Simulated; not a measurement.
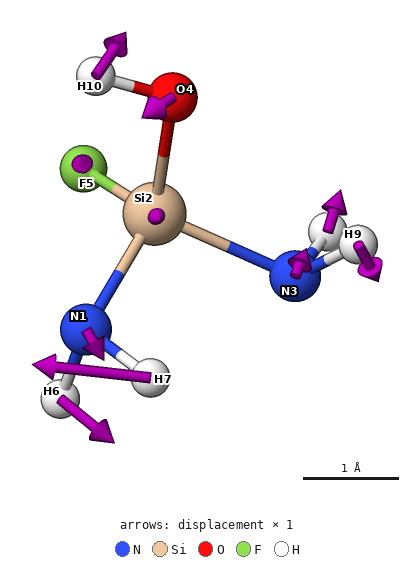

A relaxation of SiN2H5OF (coarse preliminary run). The starting structure is drawn; purple arrows show the displacements, at their true length. The two geometries are superimposed by the best rigid fit.

A ball-and-stick model, seen at a tilt.

The start comes from a force field.

Theory: RKS PBE-D4/def2-SVP.

The input:
```yaml
crystal:
  periodic: [false, false, false]
  atoms:
    - {symbol: N, position_ang: [-0.244400, 1.374400, -0.323500]}
    - {symbol: Si, position_ang: [-0.024200, -0.216100, -0.403700]}
    - {symbol: N, position_ang: [-0.568600, -0.694800, 1.083600]}
    - {symbol: O, position_ang: [1.655300, -0.449900, -0.478700]}
    - {symbol: F, position_ang: [-0.824800, -0.922300, -1.579800]}
    - {symbol: H, position_ang: [-1.296800, 1.563100, -0.426900]}
    - {symbol: H, position_ang: [-0.062000, 1.701600, 0.623000]}
    - {symbol: H, position_ang: [-0.864400, -1.621400, 0.989100]}
    - {symbol: H, position_ang: [0.303400, -0.788200, 1.708300]}
    - {symbol: H, position_ang: [2.009600, 0.002400, -1.188600]}
basis:
  gaussian: {orbitals: def2-SVP}
hamiltonian: {xc: pbe, dispersion: d4}
relax: {f_tol: 0.03, max_steps: 200}
```

Launched with:
```bash
dft run in.yaml --threads 4 --pin off --events-out ev --progress --plain --max-ram 10444MiB
```

Which element moves most?

Answer. Hydrogen: up to 1.27 Å, against 0.48 Å for oxygen.

What did the optimiser do to the structure, and how much energy did it gain?

Answer. The atom that moves furthest after the best rigid fit is H7 (1.27 Å). Largest moves by element: H 1.27 Å, O 0.48 Å, N 0.38 Å, F 0.26 Å, Si 0.18 Å. Near-neighbour distances that change, for instance: N1–Si2 1.608 → 1.706 Å, Si2–N3 1.655 → 1.721 Å, Si2–F5 1.588 → 1.648 Å, O4–H10 0.913 → 0.972 Å. Among the angles between lasting bonds that change: Si2–N3–H9 106.3° → 120.0°, Si2–N1–H6 107.6° → 121.0°, Si2–N3–H8 106.7° → 119.9°. Among other motions, groups turn about Si2–O4 by about 100°. The energy falls by 32.5 kcal/mol in 20 accepted moves (23 points after the start). Largest force component: 5.4 eV/Å at the start, 0.023 eV/Å at the end. The line search rejected the trial steps at points 7, 16, 22 of the run, counted from 0.

Timing: a run of the calculation behind this (10 atoms in its input) needed 25 s (wall time) on 4 threads of Arm Neoverse V1. The host was shared, so the time is rough. The program was a development build.
